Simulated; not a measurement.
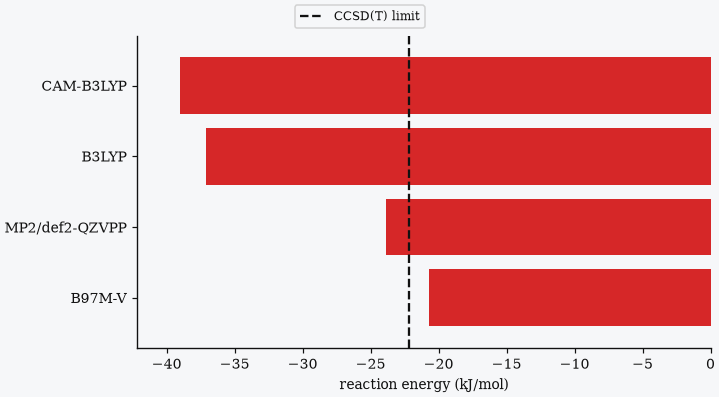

Electronic reaction energy of Si₃NH₈Cl ([SiH3][SiH2]N[SiH2]Cl) + H₂ ([H][H]) → Si₂NH₆Cl ([SiH3]N[SiH2]Cl) + SiH₄ ([SiH4]) (SMILES in brackets) at several levels (functionals in def2-TZVPP unless a basis is named), isolated molecules at PBE0-D4 triple-zeta geometries, minima by their frequencies, no zero-point or thermal terms. The line is frozen-core CCSD(T) at the basis limit (MP2 extrapolated from triple and quadruple zeta, plus CCSD(T) less MP2 in a smaller set). No dispersion term is added to CAM-B3LYP and B3LYP. The distance of MP2/def2-QZVPP to the limit includes basis error.

> What range do the values span, the line included?

From −39.0 kJ/mol (CAM-B3LYP) to −20.7 kJ/mol (B97M-V).

> Which level comes closest to the line (CCSD(T) limit), and which misses most?

Closest B97M-V (−20.7 kJ/mol), against −22.2 kJ/mol; farthest CAM-B3LYP (−39.0 kJ/mol).

Note: one conformer of each flexible molecule.
